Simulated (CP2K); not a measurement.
# Near-edge X-ray absorption of acetic acid monohydrate by TDDFT

Aim: the absorption lines of gas-phase acetic acid monohydrate (O K and C K edges), atom by atom, and how they depend on functional, basis and the core-level correction.

Method: linear-response TDDFT with core-valence separation, all-electron GAPW, in CP2K 2026.2.

## (1) The structure

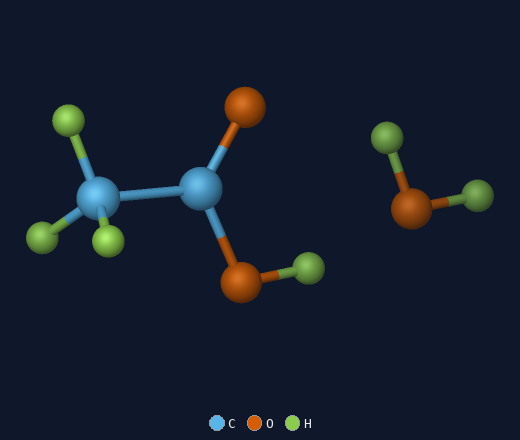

Start, viewed tilted; carbon blue, oxygen orange, hydrogen green.

Bond lengths: C1–C2 1.494 Å, C2–O3 1.348 Å, C2–O4 1.222 Å, C1–H6 1.093 Å, C1–H7 1.093 Å, C1–H8 1.094 Å, O3–H9 0.996 Å, O5–H10 0.983 Å, O5–H11 0.973 Å. Angles: C1–C2–O3 111.9°, C1–C2–O4 126.0°, O3–C2–O4 122.1°, C2–C1–H6 109.8°, C2–C1–H7 109.8°, C2–C1–H8 109.3°, H6–C1–H7 110.6°, H6–C1–H8 108.6°, H7–C1–H8 108.6°, C2–O3–H9 106.1°, H10–O5–H11 102.1°.

## (2) Geometry

The start structure is a rough guess, built from the bonding pattern.

File run.inp:

```
&GLOBAL
  PROJECT mol
  RUN_TYPE GEO_OPT
  PRINT_LEVEL LOW
  PREFERRED_DIAG_LIBRARY SCALAPACK
&END GLOBAL
&MOTION
  &GEO_OPT
    OPTIMIZER BFGS
    MAX_ITER 160
    MAX_FORCE 1.0E-3
    RMS_FORCE 6.0E-4
    MAX_DR 2.0E-2
    RMS_DR 1.0E-2
  &END GEO_OPT
&END MOTION
&FORCE_EVAL
  &DFT
    BASIS_SET_FILE_NAME BASIS_MOLOPT_UZH
    POTENTIAL_FILE_NAME POTENTIAL_UZH
    CHARGE 0
    &MGRID
      CUTOFF 320
      REL_CUTOFF 40
    &END MGRID
    &SCF
      EPS_SCF 1.0E-6
      MAX_SCF 60
    &END SCF
    &XC
      &XC_FUNCTIONAL PBE
      &END XC_FUNCTIONAL
    &END XC
  &END DFT
  &SUBSYS
    &CELL
      ABC 13 13 13
      PERIODIC XYZ
    &END CELL
    &TOPOLOGY
      &CENTER_COORDINATES
      &END CENTER_COORDINATES
    &END TOPOLOGY
    &COORD
      C    -1.846600   -0.631600    0.417000
      C    -0.502000   -0.147100   -0.017600
      O     0.365400   -0.080500    1.011600
      O    -0.183600    0.162100   -1.156000
      O     2.405900    0.800000   -0.421000
      H    -2.268300    0.056700    1.153500
      H    -1.760700   -1.637500    0.835300
      H    -2.514600   -0.669300   -0.448200
      H     1.223900    0.248600    0.629200
      H     1.831900    0.777700   -1.218300
      H     3.248800    1.121000   -0.785500
    &END COORD
    &KIND C
      BASIS_SET TZV2P-MOLOPT-PBE-GTH-q4
      POTENTIAL GTH-PBE-q4
    &END KIND
    &KIND O
      BASIS_SET TZV2P-MOLOPT-PBE-GTH-q6
      POTENTIAL GTH-PBE-q6
    &END KIND
    &KIND H
      BASIS_SET TZV2P-MOLOPT-PBE-GTH-q1
      POTENTIAL GTH-PBE-q1
    &END KIND
  &END SUBSYS
&END FORCE_EVAL
```

The run is started by

```sh
OMP_NUM_THREADS=2 cp2k.psmp -i run.inp -o run.out
```

Numbers of over 12 decimals in the logs are rounded to 6 here.

The log of the run:

```text
 [... set-up and first SCF ...]
    15 DIIS/Diag.  0.59E-06    1.6     0.00000096       -63.0599474761 -3.93E-12
  *** SCF run converged in    15 steps ***
  Electronic density on regular grids:        -32.0000000118       -0.0000000118
  Core density on regular grids:               31.9999999985       -0.0000000015
  Total charge density on r-space grids:       -0.0000000133
  Total charge density g-space grids:          -0.0000000133
  Overlap energy of the core charge distribution:               1.29592e-06
[...]
Total charge density on r-space grids:        0.0000001539
  Total charge density g-space grids:           0.0000001539
  Overlap energy of the core charge distribution:               1.15686e-06
  Self energy of the core charge distribution:               -159.726255
  Core Hamiltonian energy:                                     46.969771
  Hartree energy:                                              65.840175
  Exchange-correlation energy:                                -16.146832
  Total energy:                                               -63.063140
 ENERGY| Total FORCE_EVAL ( QS ) energy [hartree]            -63.063140
```

Wall time 5.5 min (2 threads of Arm Neoverse V1, shared host); peak memory 1.2 GiB; 9.4 min of CPU time.

The optimisation converged. Bond lengths (Å): C1–C2 1.506, C2–O3 1.350, C2–O4 1.230, C–H 1.093 to 1.098, O–H 0.969 to 0.996.

## (3) O K edge, PBEh(45%), aug-cc-pVDZ

These atoms are excited: O3 (bonded to C and H, gives 1 H bond), O4 (bonded to C, takes 1 H bond) and O5 (bonded to 2 H, gives 1 H bond, takes 1).

File run.inp:

```
&GLOBAL
  PROJECT mol
  RUN_TYPE ENERGY
  PRINT_LEVEL LOW
  PREFERRED_DIAG_LIBRARY SCALAPACK
&END GLOBAL
&FORCE_EVAL
  &DFT
    BASIS_SET_FILE_NAME EMSL_BASIS_SETS
    POTENTIAL_FILE_NAME POTENTIAL
    AUTO_BASIS RI_XAS MEDIUM
    CHARGE 0
    &MGRID
      CUTOFF 300
      REL_CUTOFF 50
      NGRIDS 5
    &END MGRID
    &QS
      METHOD GAPW
    &END QS
    &POISSON
      PERIODIC NONE
      PSOLVER WAVELET
    &END POISSON
    &SCF
      SCF_GUESS ATOMIC
      EPS_SCF 1.0E-07
      MAX_SCF 60
    &END SCF
    &XC
      &XC_FUNCTIONAL
        &HYB_GGA_XC_PBEH
          _BETA 0.45
        &END HYB_GGA_XC_PBEH
      &END XC_FUNCTIONAL
      &HF
        FRACTION 0.45
        &MEMORY
          MAX_MEMORY 4800
        &END MEMORY
      &END HF
    &END XC
    &XAS_TDP
      &DONOR_STATES
        DEFINE_EXCITED BY_INDEX
        ATOM_LIST 3 4 5
        STATE_TYPES 1s 1s 1s
        N_SEARCH 5
        LOCALIZE
      &END DONOR_STATES
      TAMM_DANCOFF T
      N_EXCITED 24
      GRID O 150 200
      &KERNEL
        RI_REGION 3
        &XC_FUNCTIONAL
          &HYB_GGA_XC_PBEH
            _BETA 0.45
          &END HYB_GGA_XC_PBEH
        &END XC_FUNCTIONAL
        &EXACT_EXCHANGE
          FRACTION 0.45
        &END EXACT_EXCHANGE
      &END KERNEL
    &END XAS_TDP
    &LOCALIZE
    &END LOCALIZE
  &END DFT
  &SUBSYS
    &CELL
      ABC 14 14 14
      PERIODIC NONE
    &END CELL
    &TOPOLOGY
      &CENTER_COORDINATES
      &END CENTER_COORDINATES
    &END TOPOLOGY
    &COORD
      C    -1.845880   -0.632398    0.407187
      C    -0.480550   -0.138246    0.007698
      O     0.376863   -0.087429    1.048822
      O    -0.167164    0.185908   -1.136279
      O     2.444702    0.813344   -0.494790
      H    -2.271884    0.029808    1.172361
      H    -1.765027   -1.632174    0.853625
      H    -2.499954   -0.663721   -0.467957
      H     1.254369    0.240722    0.712076
      H     1.718367    0.741325   -1.155995
      H     3.236157    1.142861   -0.946749
    &END COORD
    &KIND C
      BASIS_SET aug-cc-pVDZ
      POTENTIAL ALL
    &END KIND
    &KIND O
      BASIS_SET aug-cc-pVDZ
      POTENTIAL ALL
    &END KIND
    &KIND H
      BASIS_SET aug-cc-pVDZ
      POTENTIAL ALL
    &END KIND
  &END SUBSYS
&END FORCE_EVAL
```

The log of the run:

```text
[banner, memory and clock lines left out]
 [... set-up lines ...]
 [... banner ...]
 TOTAL NUMBERS AND MAXIMUM NUMBERS
  Total number of            - Atomic kinds:                                   3
                             - Atoms:                                         11
                             - Shell sets:                                    70
                             - Shells:                                        75
                             - Primitive Cartesian functions:                127
                             - Cartesian basis functions:                    179
                             - Spherical basis functions:                    169
  Maximum angular momentum of the orbital basis functions:                     2
 SCF PARAMETERS         Density guess:                                    ATOMIC
                        max_scf:                                              60
                        max_scf_history:                                       0
                        max_diis:                                              4
                        eps_scf:                                        1.00E-07
                        eps_scf_history:                                0.00E+00
                        eps_diis:                                       1.00E-01
                        eps_eigval:                                     1.00E-05
                        level_shift [a.u.]:                             0.000000
                        Mixing method:                           DIRECT_P_MIXING
                        No outer SCF
 Extrapolation method: initial_guess
 Number of electrons:                                                         42
 Number of occupied orbitals:                                                 21
 Number of molecular orbitals:                                                21
 Number of orbital functions:                                                169
 Number of independent orbital functions:                                    169
 SCF WAVEFUNCTION OPTIMIZATION
  Step     Update method      Time    Convergence         Total energy    Change
     1 P_Mix/Diag. 0.40E+00   12.5     0.40697218      -306.0529093940 -3.06E+02
     2 P_Mix/Diag. 0.40E+00    3.7     0.26591803      -305.5784144224  4.74E-01
     3 P_Mix/Diag. 0.40E+00    3.7     0.17039767      -305.3887683734  1.90E-01
     4 P_Mix/Diag. 0.40E+00    3.7     0.10766601      -305.3128732892  7.59E-02
     5 P_Mix/Diag. 0.40E+00    3.7     0.06912373      -305.2814791381  3.14E-02
     6 DIIS/Diag.  0.46E-02    3.7     0.04919378      -305.2679038613  1.36E-02
     7 DIIS/Diag.  0.11E-02    3.7     0.00008543      -305.2554295824  1.25E-02
     8 DIIS/Diag.  0.11E-02    3.7     0.00165172      -305.2554291639  4.18E-07
     9 DIIS/Diag.  0.40E-03    3.8     0.00034366      -305.2554338424 -4.68E-06
    10 DIIS/Diag.  0.70E-04    3.8     0.00005360      -305.2554342288 -3.86E-07
    11 DIIS/Diag.  0.16E-04    3.8     0.00001026      -305.2554342381 -9.35E-09
    12 DIIS/Diag.  0.14E-04    3.7     0.00000456      -305.2554342386 -4.48E-10
    13 DIIS/Diag.  0.45E-05    3.7     0.00000278      -305.2554342387 -1.15E-10
    14 DIIS/Diag.  0.21E-05    3.9     0.00000115      -305.2554342387 -1.24E-11
    15 DIIS/Diag.  0.15E-05    3.8     0.00000051      -305.2554342387 -5.12E-13
    16 DIIS/Diag.  0.25E-06    3.7     0.00000011      -305.2554342387 -1.82E-12
    17 DIIS/Diag.  0.10E-06    3.6     0.00000005      -305.2554342387 -1.14E-13
  *** SCF run converged in    17 steps ***
  Electronic density on regular grids:        -32.6875877984        9.3124122016
  Core density on regular grids:               42.0000000000       -0.0000000000
  Hard and soft densities (Lebedev):         -186.1775969418     -176.8651838619
  Total Rho_soft + Rho1_hard - Rho1_soft      -42.0000008783
  Total charge density (r-space):              -0.0000008783
  Total Rho_soft + Rho0_soft (g-space):        -0.0000009640
  Overlap energy of the core charge distribution:               3.61523e-06
  Self energy of the core charge distribution:               -285.418698
  Core Hamiltonian energy:                                    -31.149204
  Hartree energy:                                              90.237640
  Exchange-correlation energy:                                 -9.778113
  Hartree-Fock Exchange energy:                               -16.710484
  GAPW| Exc from hard and soft atomic rho1:                   -12.017351
  GAPW| local Eh = 1 center integrals:                        -40.419227
  Total energy:                                              -305.255434
  !===========================================================================!
  !                              XAS TDP                                      !
  !    Starting TDDFPT driven X-rays absorption spectroscopy calculations     !
  !===========================================================================!
  # Create and initialize the XAS_TDP environment
 LOCALIZE| The spread relative to a set of orbitals is computed
 LOCALIZE| Orbitals to be localized: Those with index between          1 and        5
 LOCALIZE| Spread defined by the Berry phase operator
 LOCALIZE| Optimal unitary transformation generated by Jacobi algorithm
  XAS_TDP| Reference calculation: Restricted Closed-Shell Kohn-Sham
  XAS_TDP| Tamm-Dancoff Approximation (TDA): On
  XAS_TDP| Transition Dipole Representation: VELOCITY
  XAS_TDP| EPS_PGF_XAS: 1.0E-05 (= EPS_PGF_ORB)
  XAS_TDP| EPS_FILTER: 1.0E-10
  XAS_TDP| Radial Grid(s) Info: Kind,  na,  nr
                                   O, 150, 200
  XAS_TDP| RI Region's Radius:  3.00 Ang
  XAS_TDP| XC Kernel Functional(s) used for the kernel:
 [... set-up lines ...]
  XAS_TDP| Exact Exchange Kernel: Yes
  EXACT_EXCHANGE| Scale: 0.450
  EXACT_EXCHANGE| Potential : Coulomb
  EXACT_EXCHANGE| EPS_SCREENING: 1.0E-08
  XAS_TDP| Overlap matrix occupation:  1.00
  # Localizing core orbitals for better identification
    Spread Functional     sum_in -w_i ln(|z_in|^2)    sum_in w_i(1-|z_in|^2)
                          sum_in w_i(1-|z_in|^2)/n
    Initial Spread (Berry) :                 0.3573140839        0.3570514030
                                             0.0714102806
    Localization by iterative Jacobi rotation
    Localization  for spin   1 converged in      1 iterations
    Spread Functional     sum_in -w_i ln(|z_in|^2)    sum_in w_i(1-|z_in|^2)
                          sum_in w_i(1-|z_in|^2)/n
    Total Spread (Berry) :                   0.3572846837        0.3570220564
                                             0.0714044113
  # Diagonalize localized MOs wrt the KS matrix in the subspace of each excited
    atom for better donor state identification.
  # Assign the relevant subset of the    5  lowest energy MOs to excited atoms
                    Associated    Associated        Distance to   MO spread (Ang^2)
  Spin  MO index    atom index     atom kind    MO center (Ang)   -w_i ln(|z_ij|^2)
     1         1             3             O          1.120E-04           1.498E-02
     1         2             5             O          9.855E-05           1.498E-02
     1         3             4             O          1.255E-04           1.498E-02
  # Integrating the xc kernel on the atomic grids ...
      Excited atom, natoms in RI_REGION:
                 3                    9
                 4                    8
                 5                    6
  # Computing the RI 3-center Coulomb integrals ...
  # Computing the RI 3-center Exchange integrals for batch    1(/   2) of 2 atoms of kind: O
  # Start of calculations for donor state of type 1s for atom   4 of kind O
    The following localized MO(s) have been associated with the donor state(s)
    based on the overlap with the components of a minimal STO basis:
                                             Spin   MO index     overlap(sum)
                                                1          3          0.99615
    The next best overlap for spin 1 is 0.00000 for MO with index    1
    Mulliken population analysis retricted to the associated MO(s) yields:
                                                  Spin  MO index     charge
                                                     1         3      0.996
    Calculations done:
    First singlet XAS excitation energy (eV):                527.674019
  # Start of calculations for donor state of type 1s for atom   5 of kind O
    The following localized MO(s) have been associated with the donor state(s)
    based on the overlap with the components of a minimal STO basis:
                                             Spin   MO index     overlap(sum)
                                                1          2          0.99767
    The next best overlap for spin 1 is 0.00000 for MO with index    1
    Mulliken population analysis retricted to the associated MO(s) yields:
                                                  Spin  MO index     charge
                                                     1         2      0.998
    Calculations done:
    First singlet XAS excitation energy (eV):                530.093739
  # Computing the RI 3-center Exchange integrals for batch    2(/   2) of 1 atoms of kind: O
  # Start of calculations for donor state of type 1s for atom   3 of kind O
    The following localized MO(s) have been associated with the donor state(s)
    based on the overlap with the components of a minimal STO basis:
                                             Spin   MO index     overlap(sum)
                                                1          1          0.99613
    The next best overlap for spin 1 is 0.00000 for MO with index    1
    Mulliken population analysis retricted to the associated MO(s) yields:
                                                  Spin  MO index     charge
                                                     1         1      0.996
    Calculations done:
    First singlet XAS excitation energy (eV):                530.427351
  !===========================================================================!
  !     End of TDDFPT driven X-rays absorption spectroscopy calculations      !
  !===========================================================================!
 ENERGY| Total FORCE_EVAL ( QS ) energy [hartree]           -305.255434
```

It took 87 s on 2 threads; peak memory 2 GiB.

169 basis functions. The leading line of an atom is its first one with 35 % of the strongest within 2.5 eV of its lowest line over the strength cut. The first lines with a strength over 0.0015, states within 0.01 eV together:

```
                                       atom  energy (eV)  states  strength, one atom
     O3 (bonded to C and H, gives 1 H bond)       530.43       1              0.0177
                                                  532.14       1              0.0045
                                                  532.96       1              0.0056
                                                  533.54       2              0.0047
                                                  533.95       1              0.0042
                                                  534.59       1              0.0150
                                                  534.91       1              0.0172
           O4 (bonded to C, takes 1 H bond)       527.67       1              0.0376
                                                  531.81       1              0.0021
                                                  532.40       1              0.0021
                                                  533.97       1              0.0038
                                                  534.29       1              0.0019
                                                  534.56       1              0.0038
                                                  534.74       1              0.0018
O5 (bonded to 2 H, gives 1 H bond, takes 1)       530.09       1              0.0139
                                                  532.06       1              0.0202
                                                  532.31       1              0.0083
                                                  532.94       1              0.0033
                                                  533.13       1              0.0064
                                                  533.61       1              0.0016
                                                  533.75       1              0.0060
```

On this uncorrected scale the thresholds (GW2X ionisation energy less its shift, from the run below) lie at O3 534.1, O4 533.0 and O5 533.3 eV; lines above them are discretised continuum.

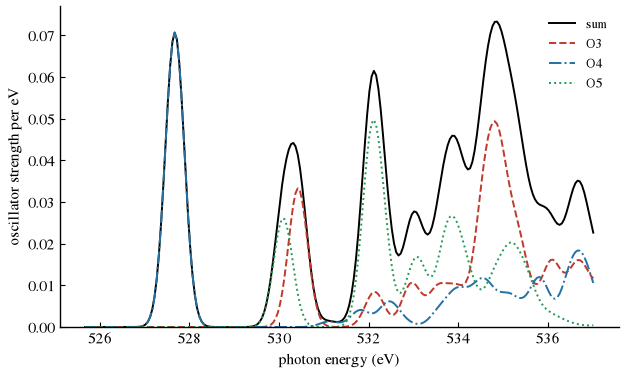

The O K spectrum of all atoms, Gaussian full width 0.5 eV.

[end of part 1 of 3]

[Banner, clock and machine lines of the logs are left out without a mark of their own.]

[Logs are printed without paths, hosts, clocks, repeated set-up lines and the standing remarks that a program may print on its own settings, such as how far it seeks lower states.]

[Hosts, paths, dates, database ids (printed as entryN), source tags and the programs' standing remarks are cut or masked in the printed files.]
